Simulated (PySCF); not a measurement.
## Electronic structure of C2H5FNSi (doublet) in real space

Input

```
{"job": {"kind": "epr", "basis": "pcH-1"}, "charge": 0, "multiplicity": 2}
C      1.974915    -1.026838    -0.298543
C      1.227915    -0.388486     0.536360
Si    -0.241001     0.729943     0.034092
N     -1.655272    -0.232618    -0.031136
F     -0.054138     1.225363    -1.486958
H      2.015604    -1.116392    -1.361972
H      1.400304    -0.454175     1.603360
H     -0.263231     1.968315     0.804466
H     -2.440654     0.073027    -0.582634
H     -1.955560    -0.773485     0.760437
```

Command:

```sh
OMP_NUM_THREADS=1 python probes_run.py task.json out
```

Geometry: GFN2-xTB.

All numbers below come from UKS B3LYP, pcH-1 on C F H N Si, non-relativistic, mean-field spin-orbit, GIAO (PySCF 2.14.0, density-fitted response routines).

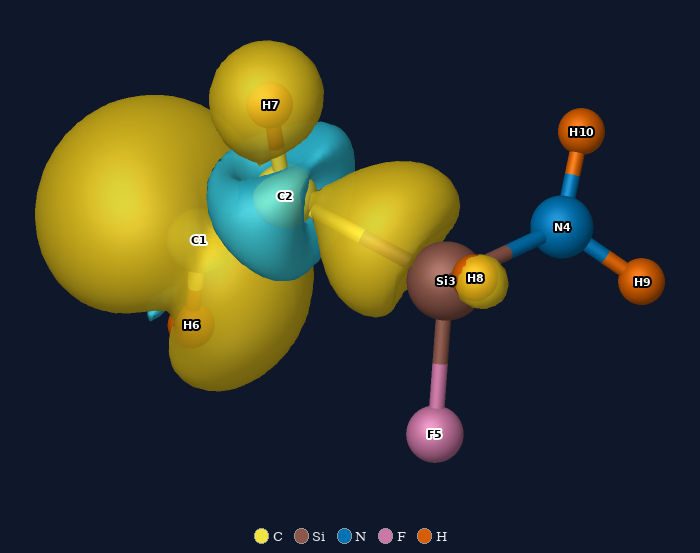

Figure 1. Isosurfaces of the spin density at +0.015 (yellow) and −0.015 e/Å³ (cyan), seen at a tilt.

Describe the spin distribution.

The unpaired spin (1 electron) lies mostly on C1 (about 0.8), in electrons by Hirshfeld's partition.

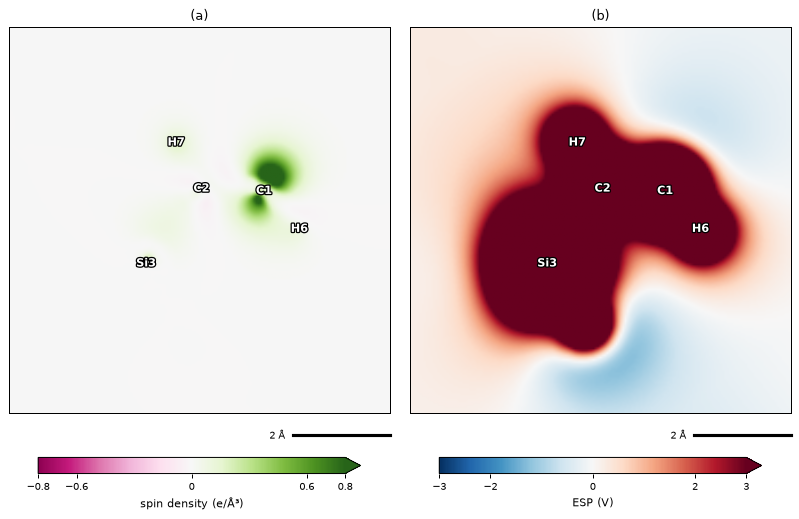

Figure 2. (a) spin density; (b) electrostatic potential on the plane of atoms C1, C2 and H7.

What do the fields say about this system?

- Atoms in the plane: C, Si and H.
- In this plane, outside the dense part of the molecule, the potential is most negative (−1.3 V) near F5, which lies off the plane.

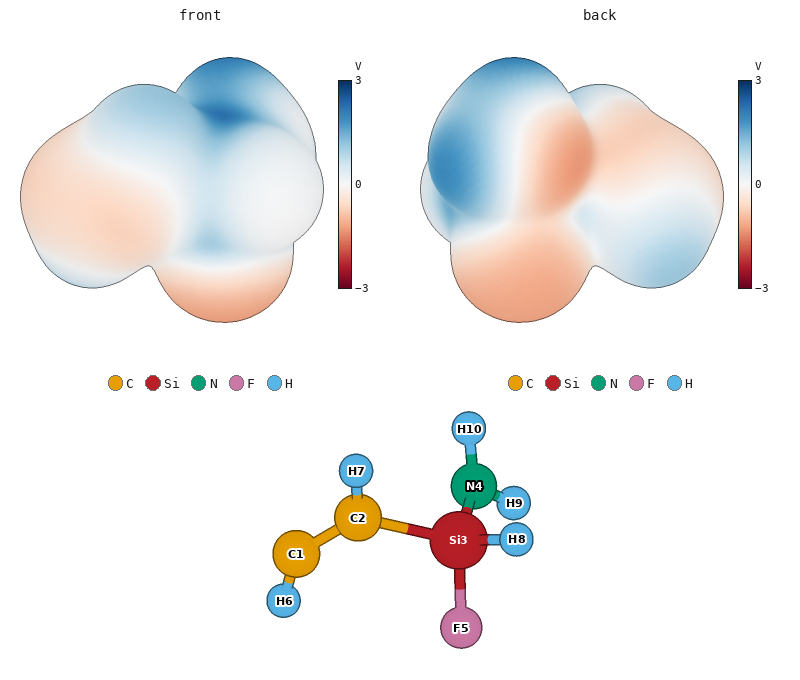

Figure 3. The electrostatic potential painted on the density surface at 0.002 e/bohr³, seen from the front and from behind; the colour scale runs from red (negative) to blue (positive). The bare structure is drawn below in the same view.

Describe the electrostatic potential map.

The most negative region (about −1.2 V, or −28 kcal/mol for a unit charge) lies over N4, the most positive (about +2.0 V, or +46 kcal/mol for a unit charge) over Si3 and H10. N4 is a likely acceptor of a hydrogen bond.

Time and hardware: the PySCF run behind this (10 atoms in its input) needed 29 s on one thread of Arm Neoverse V1, with a peak memory of 0.69 GiB. The host was shared with other jobs.
